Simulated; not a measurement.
Run report: C$_{18}$O, geometry relaxation (part 1 of 3)

System: C$_{18}$O (slab, 19 atoms in the cell).
Method: DFT PBEsol, scalar-relativistic, plane waves, PAW, spin-polarised.

It belongs to a series of runs on one base structure; here: start relaxed. Figures and captions count atoms from 1; the log counts them from 0 in places.

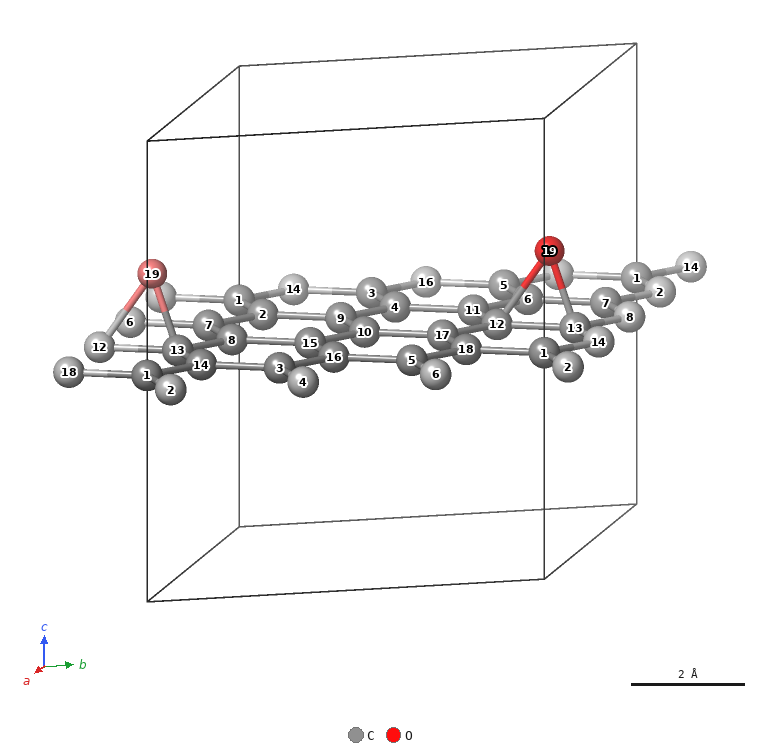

Figure 1. The input geometry (ball-and-stick view of the cell of the calculation, with the vacuum cut short, seen slightly off an axis; neighbours outside the cell are drawn fainter; atoms are numbered from 1 in the order of the input). Near neighbours in the crystal (not all of them lie inside the picture): C has 3 C at 1.42 Å; C has 3 C at 1.42 Å and 1 O at 1.44 to 1.63 Å; O has 2 C at 1.44 to 1.63 Å.

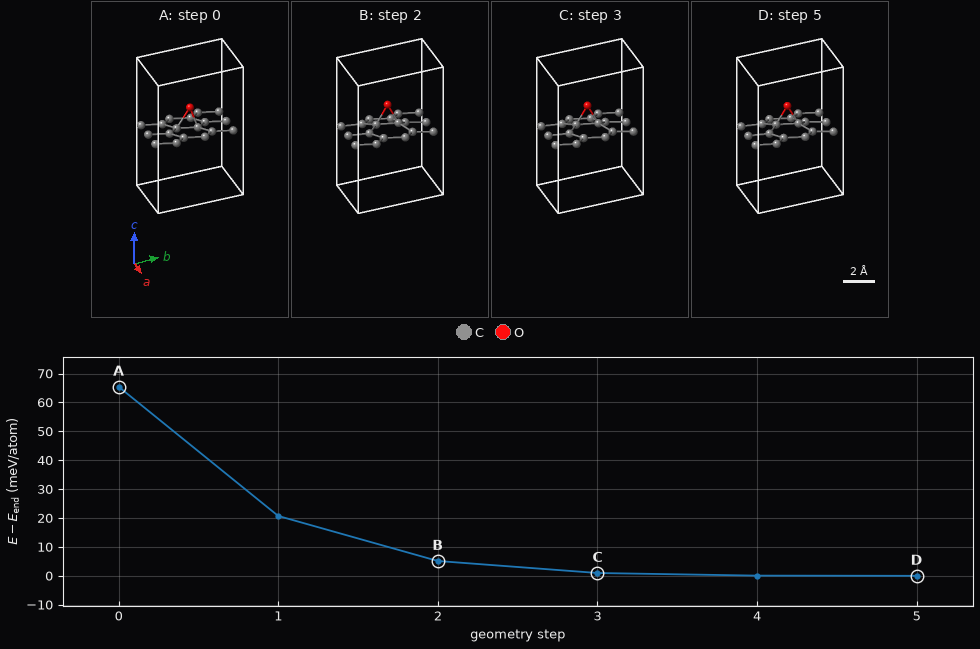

Figure 2. Frames of the relaxation (ball-and-stick view of the cell of the calculation, with the vacuum cut short (origin shifted), seen slightly off an axis) above the curves, on which the letters mark them (the first geometry is step 0 here and step 1 in the log).

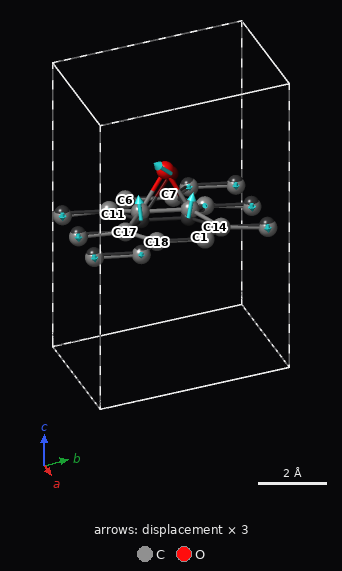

Figure 3. Start (faint) and end (solid) with the displacements as teal arrows, magnified 3 times (ball-and-stick view of the cell of the calculation, with the vacuum cut short (origin shifted), seen slightly off an axis). After 5 geometry steps the energy has fallen by 65.4 meV per atom. The largest force component goes from 2.7 to 0.045 eV/Å. O19 moves most: 0.29 Å. Largest moves by element: O 0.29 Å, C 0.26 Å. The cell stays as it was. Among the contacts that change: C12–O19 1.635 → 1.447 Å, C12–C13 1.424 → 1.500 Å, C11–C12 1.424 → 1.463 Å, C17–C18 1.424 → 1.394 Å. Among the angles that change: C8–C13–O19 94.9° → 113.2°, C11–C12–O19 101.9° → 113.2°, C12–C13–O19 69.7° → 58.8°. (Atoms are counted from 1 in the order of the input.)

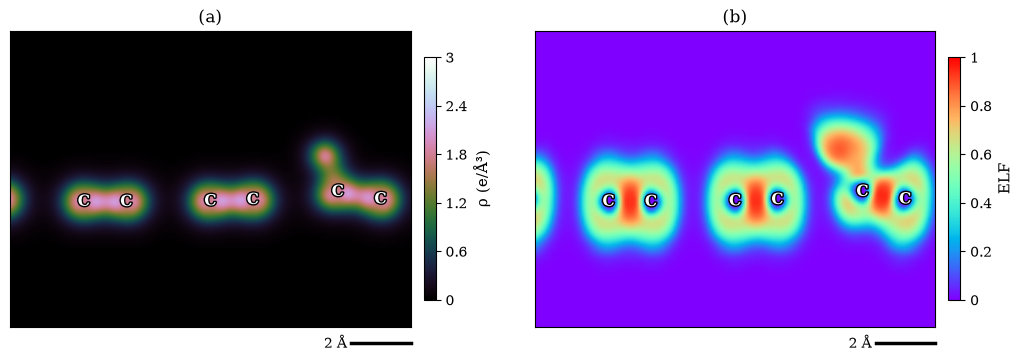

Figure 4. (a) valence charge density (pseudo); (b) ELF on the (110) plane of the calculation cell, a cut from vacuum to vacuum. The plane passes through C nuclei. The density dies away to nearly zero in the vacuum. The plotted fields are those of the smooth pseudo-waves, so they aren't physical inside the PAW spheres.

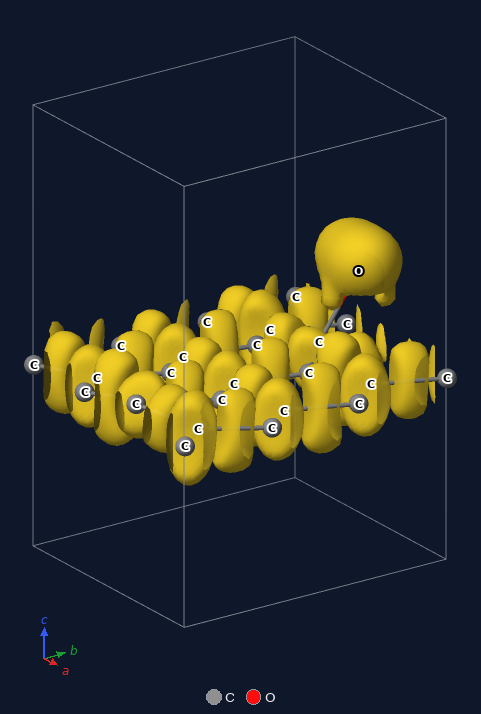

Figure 5. Isosurface of the ELF at 0.75 (yellow), seen slightly off an axis. Only the valence region is drawn (cores and ρ < 0.01 e/Å³ removed). Sticks mark near contacts. Counts are for one cell; the picture repeats the cell along the surface.

The input that produced these results follows, with the program's output.

### Input file
```yaml
crystal:
  lattice:
    - [7.398, 0.0, 0.0]
    - [-3.699, 6.406856, 0.0]
    - [0.0, 0.0, 11.0]
  atoms:
    - { symbol: C, position: [0.0, 0.0, 0.0909091] }
    - { symbol: C, position: [0.2222222, 0.1111111, 0.0909091] }
    - { symbol: C, position: [0.0, 0.3333333, 0.0909091] }
    - { symbol: C, position: [0.2222222, 0.4444444, 0.0909091] }
    - { symbol: C, position: [0.0, 0.6666667, 0.0909091] }
    - { symbol: C, position: [0.2222222, 0.7777778, 0.0909091] }
    - { symbol: C, position: [0.3333333, 0.0, 0.0909091] }
    - { symbol: C, position: [0.5555556, 0.1111111, 0.0909091] }
    - { symbol: C, position: [0.3333333, 0.3333333, 0.0909091] }
    - { symbol: C, position: [0.5555556, 0.4444444, 0.0909091] }
    - { symbol: C, position: [0.3333333, 0.6666667, 0.0909091] }
    - { symbol: C, position: [0.5555556, 0.7777778, 0.0909091] }
    - { symbol: C, position: [0.6666667, 0.0, 0.0909091] }
    - { symbol: C, position: [0.8888889, 0.1111111, 0.0909091] }
    - { symbol: C, position: [0.6666667, 0.3333333, 0.0909091] }
    - { symbol: C, position: [0.8888889, 0.4444444, 0.0909091] }
    - { symbol: C, position: [0.6666667, 0.6666667, 0.0909091] }
    - { symbol: C, position: [0.8888889, 0.7777778, 0.0909091] }
    - { symbol: O, position: [0.6080733, 0.9222093, 0.2127273], spin: 1.0 }
magnetization:
  spin_polarized: true
basis:
  ecutwfc: 420.0
kpoints:
  mp_grid: { grid: [2, 2, 1] }
hamiltonian:
  xc: pbesol
scf:
  occupations: { method: fermi_dirac, width: 0.05 }
  lower_state_search: "off"
relax:
  f_tol: 0.08
  max_steps: 25
  adjacent_minimum: "off"
output:
  write_density: true
  write_potential: true
  elf: true
  volumetric_format: npy
```

Run as:
```bash
dft run input.yaml --threads 1 --pin off --max-ram 3072MiB --backend cpu --events-out ev --progress --plain --runs-dir out
```

### What the program printed
```
Engine: dft, aarch64-unknown-linux-gnu
Pseudopotentials: kind: paw
Pseudopotential: C, paw, valence charge 4, recommended cutoff 420 eV (normal), C.paw
Pseudopotential: O, paw, valence charge 6, recommended cutoff 420 eV (normal), O.paw
Functional definition: PBEsol
  exchange = pbesol_x
  correlation = pbesol_c
Crystal: 19 atoms, lattice volume = 521.377 Å³
Basis set: ecut = 420 eV, 10225 PW (Γ), exchange–correlation on 100×100×150 points (8 copies of the dense FFT grid, shifted against one another)
Bands: 59, of which v1, the nominal top of the filled ones, is band 39 counted from 1 (38 counted from 0)
Symmetry: 1 space group operations
Space group: P1 (ITA 1), of the structure as read, at distance tolerance 8.0e-5 Å
Magnetic group: BNS 1.1 (UNI 1), of the structure as read, at distance tolerance 8.0e-5 Å
k-points: 4
Non-local potential: C, projectors of the file, l = 0: 2, l = 1: 2, l = 2: 1
Non-local potential: O, projectors of the file, l = 0: 2, l = 1: 2, l = 2: 1
PAW form: soft (Blöchl's): semilocal exchange-correlation on the pseudo side does not see the compensation charge
PAW frozen core: C, regenerated for the run's functional, and the local potential with it (the file was generated under x = pbe(κ = 0.804, μ = 0.2195149727645171), c = pbe(β = 0.06672455060314922))
PAW frozen core: O, regenerated for the run's functional, and the local potential with it (the file was generated under x = pbe(κ = 0.804, μ = 0.2195149727645171), c = pbe(β = 0.06672455060314922))
PAW one-centre angular grid: C, 110 points (default); XC on 64 Gauss nodes
PAW one-centre angular grid: O, 110 points (default); XC on 64 Gauss nodes
Initial density: superposition of atomic densities (neutral atoms: chi_scale 0, normalization atom)
Starting moments: Σ|m| = 1 μB on 1 of 19 sites
Initial wavefunctions: pseudopotential atomic-orbital guess
Functional: x = pbesol(κ = 0.804, μ = 0.12345679012345678), c = pbesol(β = 0.046)
```

Run time: the PBEsol relaxation behind this (19 atoms in its input) needed 2.7 min (wall time) on one thread of Arm Neoverse V1, with a peak memory of 0.82 GiB. The host was shared, so the time is rough. The program was a development build.
